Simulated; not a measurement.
# WS2 sheet: levels of theory

The task, for WS2 sheet: compare levels of theory; the runs are relaxing the atoms and single point.

Program: an electronic-structure code. Level of theory: DFT PBE, scalar-relativistic, plane waves, PAW, and further levels as typed in the inputs. These are calculated values, not measurements.

### 1 The system as given

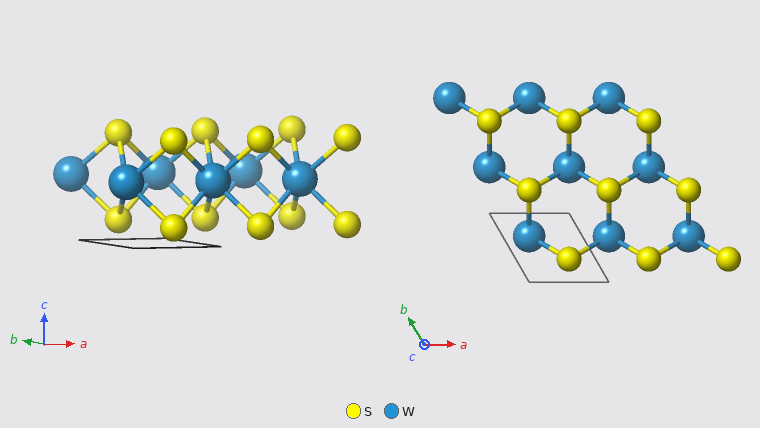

The starting structure, seen from the side (left, normal up) and from above (right) (sulfur yellow, tungsten blue). 3×3×1 cells are drawn.

Structure file:

```cif
data_structure
_symmetry_space_group_name_H-M 'P 1'
_symmetry_Int_Tables_number 1
_cell_length_a 3.1530
_cell_length_b 3.1530
_cell_length_c 21.1400
_cell_angle_alpha 90.000
_cell_angle_beta 90.000
_cell_angle_gamma 120.000
_cell_volume 182.01
loop_
_atom_site_label
_atom_site_type_symbol
_atom_site_fract_x
_atom_site_fract_y
_atom_site_fract_z
_atom_site_occupancy
S1 S 0.66667 0.33333 0.42573 1
W1 W 0.33333 0.66667 0.50000 1
S2 S 0.66667 0.33333 0.57427 1
```

### 2 Relaxing the atoms: WS2 sheet, no spin

File input.yaml:

```yaml
crystal:
  lattice:
    - [3.153, 0.0, 0.0]
    - [-1.5765, 2.7305780981, 0.0]
    - [0.0, 0.0, 21.14]
  atoms:
    - { symbol: S, position: [0.6666666667, 0.3333333333, 0.4257332072] }
    - { symbol: W, position: [0.3333333333, 0.6666666667, 0.5] }
    - { symbol: S, position: [0.6666666667, 0.3333333333, 0.5742667928] }
  periodic: [true, true, false]
scf:
  occupations: { method: gaussian, width: 0.02 }
  n_extra_bands: 6
output:
  forces: true
  stress: false
  write_density: true
  write_potential: true
  elf: true
  volumetric_format: npy
kpoints:
  mp_grid: { grid: [12, 12, 1] }
hamiltonian:
  xc: pbe
relax:
  f_tol: 0.003
  max_steps: 100
```

Run with:

```console
dft run input.yaml --threads 8 --pin off --max-ram 32768MiB --backend cpu --events-out ev --progress --plain --runs-dir out
```

Standard output, shortened:

```text
Warning: crystal.periodic: the lattice vector that does not repeat stood 0.000° off the slab's normal, 21.140 Å along it as the deck builds it. The run solves the slab on a vector along the normal, 30.080 Å long, with every atom where it was (on the deck's vector they left 18.00 Å outside [...]
Warning: RAYON_NUM_THREADS=8 ignored (pool sized by the plan → 8); use --threads N
[...]
scf.n_extra_bands = 6 over 13 filled bands (N_el = 26.0): the run solves 19 bands
[...]
Pseudopotentials: kind: paw
Pseudopotential: S, paw, valence charge 6, recommended cutoff 420 eV (normal), S.paw
Pseudopotential: W, paw, valence charge 14, recommended cutoff 420 eV (normal), W.paw
Functional definition: PBE
[...]
Crystal: 3 atoms, lattice volume = 258.974 Å³
Basis set: ecut = 420 eV, 4985 PW (Γ), exchange–correlation on 48×48×432 points (8 copies of the dense FFT grid, shifted against one another)
Bands: 19, of which v1, the nominal top of the filled ones, is band 13 counted from 1 (12 counted from 0)
Symmetry: 12 space group operations
Space group: P-6m2 (ITA 187), of the structure as read, at distance tolerance 6.4e-5 Å
k-points: 19 of 144 (time reversal used)
[...]
SCF iter   1: F=—  HF=-12191.415931 eV  |F-HF|=—  |Δ(HF+E_count)|=         —  Δρ=2.72e-3  dr2=2.62e-2  ethr=1.77e-3  ⟨swp⟩=17.3  Hψ=3862  notcnv=0
[...]
relax step   1: F+E_penalty+E_count = -12191.42183385 eV  Δ(F+E_penalty+E_count) = +0.000e0 eV  max|allowed force component| = 2.696e-1 eV/Å  Δτ_max = 0.0000 Å  (7 SCF iters, dr2 threshold 2.25e-7 eV, accepted)
[...]
relax step   3: F+E_penalty+E_count = -12191.42544249 eV  Δ(F+E_penalty+E_count) = -8.949e-4 eV  max|allowed force component| = 6.844e-4 eV/Å  Δτ_max = 0.0068 Å  (5 SCF iters, dr2 threshold 1.09e-6 eV, accepted)
[...]
relax step   4: F+E_penalty+E_count = -12191.42544254 eV  Δ(F+E_penalty+E_count) = -4.431e-8 eV  max|allowed force component| = 6.887e-4 eV/Å  Δτ_max = 0.0000 Å  (4 SCF iters, accepted)
NSCF: frozen V_eff on 19 k-points
[...]
SCF converged after 4 iterations
Free energy (F): -12191.425443 eV
[...]
E sigma→0 (E₀):  -12191.425443 eV
Fermi energy:    -4.688257 eV
[...]
--- Forces (eV/Å), atoms counted from 1 ---
  atom   1  S     -0.00000000     0.00000000    -0.00068871
  atom   2  W      0.00000000    -0.00000000     0.00000000
  atom   3  S     -0.00000000     0.00000000     0.00068871
[...]
--- Band table (eV; the first three rows and the last of 19) ---
  k-point 0: bands = ["-79.6026", "-43.8998", "-43.7135", "-43.7135", "-20.5038", "-18.8929", "-12.1085", "-8.4450", "-8.4450", "-7.9057", "-7.2004", "-7.2004", "-5.8525", "-2.7209", "-2.7209", "-2.6105", "-2.6105", "-0.6427", "-0.3687"]
[...]
--- Relaxed structure (4 steps of the walk, 4 accepted, 0 SCFs on fresh bases) ---
  F+E_penalty+E_count = -12191.42544254 eV   max|allowed force component| = 6.887e-4 eV/Å
  cell:  # Å, volume = 258.9741 Å³
    - [3.1529999999813314, 0.0, 0.0]
    - [-1.5764999999906657, 2.7305780981161676, 0.0]
    - [0.0, 0.0, 30.079999999168002]
  atoms:
    - { symbol: S, position: [0.6666666666666669, 0.33333333333333326, 0.29875561653164495] }
    - { symbol: W, position: [0.3333333333333333, 0.6666666666666666, 0.351396276605464] }
    - { symbol: S, position: [0.6666666666666669, 0.33333333333333326, 0.40403693667928325] }
```

Wall time 2.8 s (8 threads of AMD EPYC 9R45 (Zen 5), shared host); peak memory 0.75 GiB.

The steps of the relaxation:

| step | E - E(step 1) (eV/cell) | largest force component (eV/Å) |
| --- | --- | --- |
| 1 | 0.0000 | 0.2696 |
| 2 | -0.0027 | 0.1320 |
| 3 | -0.0036 | 0.0007 |
| 4 | -0.0036 | 0.0007 |

Step 1 is the start.

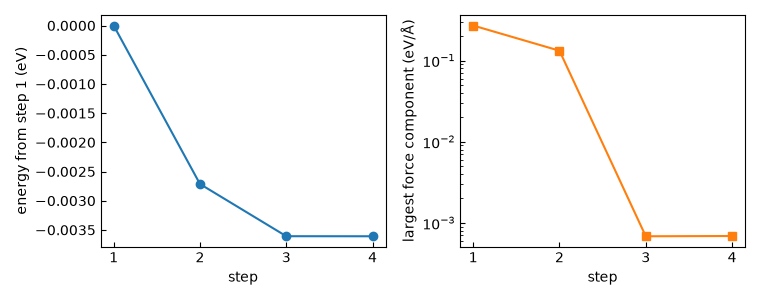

Energy and largest force along the relaxation.

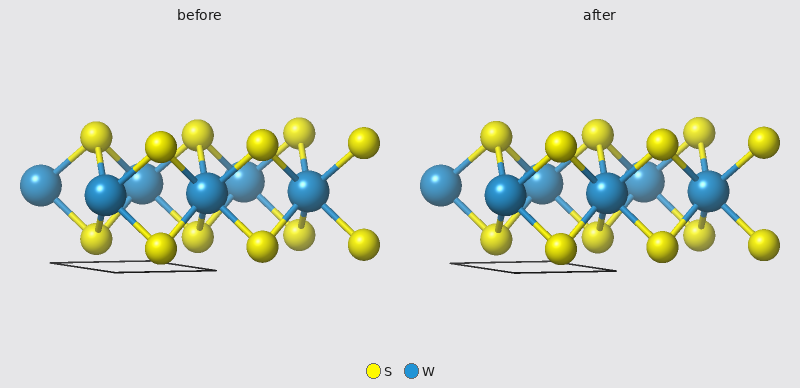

Before and after, at one scale. The change is too small to see at this scale.

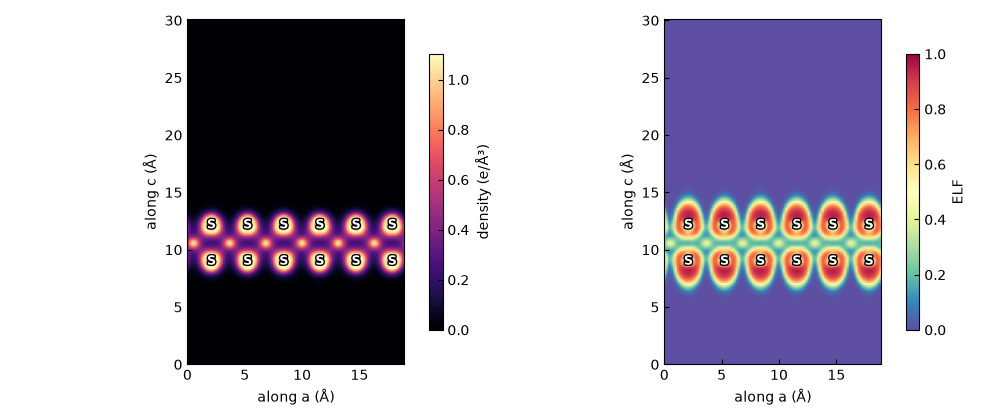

Density (left) and ELF (right) in a lattice plane of the grid's cell (edges 3.15 and 30.08 Å, at 0.333 of the third edge), which holds S. Only atoms in the plane are labelled; the density scale stops at 1.10 e/Å³. Both are smooth fields of the valence electrons: close to the nuclei they are not physical.

Outside the cores ELF peaks at 0.95 beside S, off the lines to its neighbours, 0.8 Å from S; 0.87 on the S–W line, 0.8 Å from S; 0.55 between the atoms, 1.8 Å from W.

### 3 Single point: PBE with spin-orbit coupling

It takes the final geometry of step 2.

File input.yaml:

```yaml
crystal:
  lattice:
    - [3.153, 0.0, 0.0]
    - [-1.5765, 2.7305780981, 0.0]
    - [0.0, 0.0, 30.0799999992]
  atoms:
    - { symbol: S, position: [0.6666666667, 0.3333333333, 0.2987556165] }
    - { symbol: W, position: [0.3333333333, 0.6666666667, 0.3513962766] }
    - { symbol: S, position: [0.6666666667, 0.3333333333, 0.4040369367] }
  periodic: [true, true, false]
scf:
  occupations: { method: gaussian, width: 0.01 }
  n_extra_bands: 8
output:
  eigenvalues: true
  eigenstates:
    kpoints:
      - [0.0, 0.0, 0.0]
      - [0.016667, 0.016667, 0.0]
      - [0.033333, 0.033333, 0.0]
      - [0.05, 0.05, 0.0]
      - [0.066667, 0.066667, 0.0]
      - [0.1, 0.1, 0.0]
      - [0.133333, 0.133333, 0.0]
      - [0.166667, 0.166667, 0.0]
      - [0.2, 0.2, 0.0]
      - [0.233333, 0.233333, 0.0]
      - [0.25, 0.25, 0.0]
      - [0.266667, 0.266667, 0.0]
      - [0.283333, 0.283333, 0.0]
      - [0.3, 0.3, 0.0]
      - [0.316667, 0.316667, 0.0]
      - [0.333333, 0.333333, 0.0]
      - [0.35, 0.35, 0.0]
      - [0.366667, 0.366667, 0.0]
      - [0.383333, 0.383333, 0.0]
      - [0.4, 0.4, 0.0]
      - [0.025, 0.0, 0.0]
      - [0.05, 0.0, 0.0]
      - [0.075, 0.0, 0.0]
      - [0.1, 0.0, 0.0]
      - [0.5, 0.0, 0.0]
    top_band: c8
    e_range: [-2.5, 3]
kpoints:
  mp_grid: { grid: [12, 12, 1] }
hamiltonian:
  xc: pbe
  pseudopotentials: { kind: paw_fr }
magnetization:
  noncollinear: true
  spin_orbit: true
```

Run with:

```console
dft run input.yaml --threads 8 --pin off --max-ram 32768MiB --backend cpu --events-out ev --progress --plain --runs-dir out
```

Standard output, shortened:

```text
Warning: RAYON_NUM_THREADS=8 ignored (pool sized by the plan → 8); use --threads N
scf.n_extra_bands = 8 over 26 filled bands (N_el = 26.0): the run solves 34 bands
[...]
Pseudopotentials: kind: paw_fr
Pseudopotential: S, paw_fr, valence charge 6, recommended cutoff 420 eV (normal), S.paw#standard-fr
Pseudopotential: W, paw_fr, valence charge 14, recommended cutoff 420 eV (normal), W.paw#standard-fr
[... 1 set-up line as earlier in the session ...]
[...]
non-collinear run that drives no moment, with spin-orbit: no starting moment large enough to seed its density (crystal.atoms[].spin), no starting occupations that ask for one, no magnetisation constraint and no magnetic field, so the semilocal B_xc is pinned to zero
Crystal: 3 atoms, lattice volume = 258.974 Å³
Basis set: ecut = 420 eV, 4985 PW (Γ)
Bands: 34, of which v1, the nominal top of the filled ones, is band 26 counted from 1 (25 counted from 0)
[...]
SCF iter   1: F=—  HF=-12216.429276 eV  |F-HF|=—  |Δ(HF+E_count)|=         —  Δρ=2.11e-2  dr2=1.30e0  dr2_m=0.00e0 (ungated)  ethr=3.10e-3  |M|=0.00e0 ∫|m|=0.00e0 μB  |m|>n=0.0e0 m-floor=0.0e0 τ_xc=0.0e0  β_m=0.30  ⟨swp⟩=18.8  Hψ=6036  notcnv=0
[...]
SCF iter   9: F=-12216.031493 eV  HF=-12216.031493 eV  |F-HF|=2.68e-8  |Δ(HF+E_count)|=   9.12e-8  Δρ=4.11e-6  dr2=4.16e-8  dr2_m=0.00e0 (ungated)  ethr=3.85e-10  |M|=0.00e0 ∫|m|=0.00e0 μB  |m|>n=0.0e0 m-floor=0.0e0 τ_xc=0.0e0  ⟨swp⟩=16.8  Hψ=3129  notcnv=0
[...]
NSCF: frozen V_eff on 25 k-points
SCF converged after 9 iterations
Magnetization: |M| = 0.0000 μB,  M = (+0.0000, +0.0000, +0.0000) μB
Absolute magnetization: 0.0000 μB (∫|m|)
  site 0: m = (+0.0000, +0.0000, +0.0000) μB, |m| = 0.0000 μB  (R = 1.00 Å)
  site 1: m = (+0.0000, +0.0000, +0.0000) μB, |m| = 0.0000 μB  (R = 1.00 Å)
  site 2: m = (+0.0000, +0.0000, +0.0000) μB, |m| = 0.0000 μB  (R = 1.00 Å)
Free energy (F): -12216.031493 eV
[...]
E sigma→0 (E₀):  -12216.031493 eV
Fermi energy:    -4.648075 eV
[...]
--- Band table (eV; the first three rows and the last of 19) ---
[...]
```

Wall time 6.4 s (8 threads of AMD EPYC 9R45 (Zen 5), shared host); peak memory 1.7 GiB.

### 4 Single point: LDA with spin-orbit coupling

It takes the final geometry of step 2.

input.yaml, as its differences from that of step 3:

```diff
@@ -47,3 +47,3 @@
 hamiltonian:
-  xc: pbe
+  xc: lda
   pseudopotentials: { kind: paw_fr }
```

Run with:

```console
dft run input.yaml --threads 8 --pin off --max-ram 32768MiB --backend cpu --events-out ev --progress --plain --runs-dir out
```

Standard output, shortened:

```text
[...]
NSCF: frozen V_eff on 25 k-points
SCF converged after 9 iterations
Magnetization: |M| = 0.0000 μB,  M = (+0.0000, +0.0000, +0.0000) μB
Absolute magnetization: 0.0000 μB (∫|m|)
  site 0: m = (+0.0000, +0.0000, +0.0000) μB, |m| = 0.0000 μB  (R = 1.00 Å)
  site 1: m = (+0.0000, +0.0000, +0.0000) μB, |m| = 0.0000 μB  (R = 1.00 Å)
  site 2: m = (+0.0000, +0.0000, +0.0000) μB, |m| = 0.0000 μB  (R = 1.00 Å)
Free energy (F): -11895.182497 eV
[...]
E sigma→0 (E₀):  -11895.182497 eV
Fermi energy:    -4.917769 eV
[...]
--- Band table (eV; the first three rows and the last of 19) ---
[...]
```

Run time: 7 s. Hardware: 8 threads of AMD EPYC 9R45 (Zen 5), shared host; peak memory 1.7 GiB.

### 5 Single point: r2SCAN with spin-orbit coupling

It takes the final geometry of step 2.

input.yaml, as its differences from that of step 4:

```diff
@@ -44,2 +44,6 @@
     e_range: [-2.5, 3]
+  write_density: true
+  write_potential: true
+  elf: true
+  volumetric_format: npy
 kpoints:
@@ -47,3 +51,3 @@
 hamiltonian:
-  xc: lda
+  xc: r2scan
   pseudopotentials: { kind: paw_fr }
```

Run with:

```console
dft run input.yaml --threads 8 --pin off --max-ram 32768MiB --backend cpu --events-out ev --progress --plain --runs-dir out
```

Standard output, shortened:

```text
Warning: RAYON_NUM_THREADS=8 ignored (pool sized by the plan → 8); use --threads N
scf.n_extra_bands = 8 over 26 filled bands (N_el = 26.0): the run solves 34 bands
[...]
[... 1 set-up line as earlier in the session ...]
Pseudopotential: S, paw_fr, valence charge 6, recommended cutoff 500 eV (meta_gga), S.paw#standard-fr
Pseudopotential: W, paw_fr, valence charge 14, recommended cutoff 500 eV (meta_gga), W.paw#standard-fr
Functional definition: r2SCAN
[...]
non-collinear run that drives no moment, with spin-orbit: no starting moment large enough to seed its density (crystal.atoms[].spin), no starting occupations that ask for one, no magnetisation constraint and no magnetic field, so the semilocal B_xc is pinned to zero
Crystal: 3 atoms, lattice volume = 258.974 Å³
Basis set: ecut = 500 eV, 6529 PW (Γ), exchange–correlation on 96×96×900 points (64 copies of the dense FFT grid, shifted against one another)
Bands: 34, of which v1, the nominal top of the filled ones, is band 26 counted from 1 (25 counted from 0)
[...]
SCF iter  10: F=-12186.753226 eV  HF=-12186.753226 eV  |F-HF|=1.20e-9  |Δ(HF+E_count)|=   1.16e-7  Δρ=1.10e-6  dr2=3.16e-9  dr2_τ=3.20e-11  dr2_m=0.00e0 (ungated)  ethr=3.85e-10  |M|=0.00e0 ∫|m|=0.00e0 μB  |m|>n=0.0e0 m-floor=0.0e0 τ_xc=0.0e0  ⟨swp⟩=17.1  Hψ=3245  notcnv=0
[...]
NSCF: frozen V_eff on 25 k-points
WARN: The output density's exchange-correlation potential varies sharply where the density is thin. Do not read a vacuum level from v_tot or v_xc, or from such a field of the output density. On a cell that repeats whose density bears no net charge and no dipole along the vacuum's axis use [...]
SCF converged after 10 iterations
Magnetization: |M| = 0.0000 μB,  M = (+0.0000, +0.0000, +0.0000) μB
Absolute magnetization: 0.0000 μB (∫|m|)
  site 0: m = (+0.0000, +0.0000, +0.0000) μB, |m| = 0.0000 μB  (R = 1.00 Å)
  site 1: m = (+0.0000, +0.0000, +0.0000) μB, |m| = 0.0000 μB  (R = 1.00 Å)
  site 2: m = (+0.0000, +0.0000, +0.0000) μB, |m| = 0.0000 μB  (R = 1.00 Å)
Free energy (F): -12186.753226 eV
[...]
E sigma→0 (E₀):  -12186.753226 eV
Fermi energy:    -4.774007 eV
[...]
--- Band table (eV; the first three rows and the last of 19) ---
[...]
  the weakly bound empty levels are not read free of the cell's end (spinor_tau)
```

It took 13 s on 8 threads of AMD EPYC 9R45 (Zen 5), shared host; peak memory 2.6 GiB.

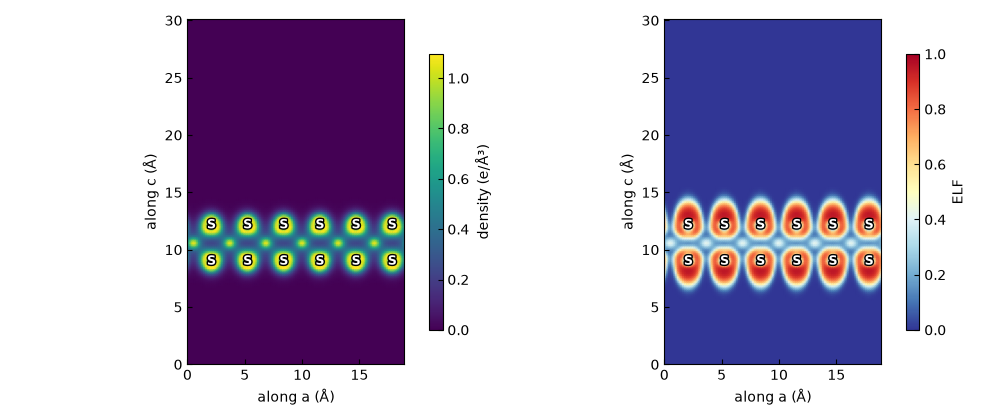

Density (left) and ELF (right) in a lattice plane of the grid's cell (edges 3.15 and 30.08 Å, at 0.333 of the third edge), which holds S. Only atoms in the plane are labelled; the density scale stops at 1.10 e/Å³. Both are smooth fields of the valence electrons: close to the nuclei they are not physical.

Maxima of ELF outside the ion cores: 0.95 beside S, off the lines to its neighbours, 0.9 Å from S; 0.87 on the S–W line, 0.8 Å from S; 0.57 between the atoms, 1.8 Å from W.

### 6 Single point: HSE06 with spin-orbit coupling, mesh 6×6×1

It takes the final geometry of step 2.

input.yaml, as its differences from that of step 5:

```diff
@@ -44,10 +44,6 @@
     e_range: [-2.5, 3]
-  write_density: true
-  write_potential: true
-  elf: true
-  volumetric_format: npy
 kpoints:
-  mp_grid: { grid: [12, 12, 1] }
+  mp_grid: { grid: [6, 6, 1] }
 hamiltonian:
-  xc: r2scan
+  xc: hse06
   pseudopotentials: { kind: paw_fr }
```

Run with:

```console
dft run input.yaml --threads 8 --pin off --max-ram 32768MiB --backend cpu --events-out ev --progress --plain --runs-dir out
```

Standard output, shortened:

```text
Warning: RAYON_NUM_THREADS=8 ignored (pool sized by the plan → 8); use --threads N
scf.n_extra_bands = 8 over 26 filled bands (N_el = 26.0): the run solves 34 bands
[...]
[... 3 set-up lines as earlier in the session ...]
Functional definition: HSE06
[...]
non-collinear run that drives no moment, with spin-orbit: no starting moment large enough to seed its density (crystal.atoms[].spin), no starting occupations that ask for one, no magnetisation constraint and no magnetic field, so the semilocal B_xc is pinned to zero
Crystal: 3 atoms, lattice volume = 258.974 Å³
Basis set: ecut = 420 eV, 4985 PW (Γ)
Bands: 34, of which v1, the nominal top of the filled ones, is band 26 counted from 1 (25 counted from 0)
[...]
hybrid outer 2: dexx = +1.949e-7 eV, tail = 1.68e-7 eV, Δε = 1.79e-3 eV (about 2.59e-4 eV left of the loop's levels)
NSCF: frozen V_eff on 25 k-points
hybrid SCF converged: 2 outer / 10 inner (+7 warm-up), last move |dexx| = 1.95e-7 eV, tail = 1.68e-7 eV
Magnetization: |M| = 0.0000 μB,  M = (+0.0000, +0.0000, +0.0000) μB
Absolute magnetization: 0.0000 μB (∫|m|)
  site 0: m = (+0.0000, +0.0000, +0.0000) μB, |m| = 0.0000 μB  (R = 1.00 Å)
  site 1: m = (+0.0000, +0.0000, +0.0000) μB, |m| = 0.0000 μB  (R = 1.00 Å)
  site 2: m = (+0.0000, +0.0000, +0.0000) μB, |m| = 0.0000 μB  (R = 1.00 Å)
Free energy (F): -12199.435830 eV
Frozen-core exchange: fock
[...]
E sigma→0 (E₀):  -12199.435830 eV
Fermi energy:    -4.745819 eV
[...]
--- Band table (eV; the first three rows and the last of 7) ---
[...]
  the weakly bound empty levels are not read free of the cell's end (exact_exchange)
```

It took 4 min on 8 threads of AMD EPYC 9R45 (Zen 5), shared host; peak memory 8.2 GiB.

### 7 The runs side by side

```
step                            level   k mesh  energy (eV)  gap on the mesh (eV)   time
   2                              PBE  12×12×1   -12191.425                  1.96  2.8 s
   3     PBE with spin-orbit coupling  12×12×1   -12216.031                  1.61  6.4 s
   4     LDA with spin-orbit coupling  12×12×1   -11895.182                  1.58    7 s
   5  r2SCAN with spin-orbit coupling  12×12×1   -12186.753                  1.76   13 s
   6   HSE06 with spin-orbit coupling    6×6×1   -12199.436                  2.14  4 min
```

Totals of different systems or levels have different zeros; only balanced differences at one level mean anything.

**Reading.** The rows set the runs side by side; convergence of the settings was not tested in this session.
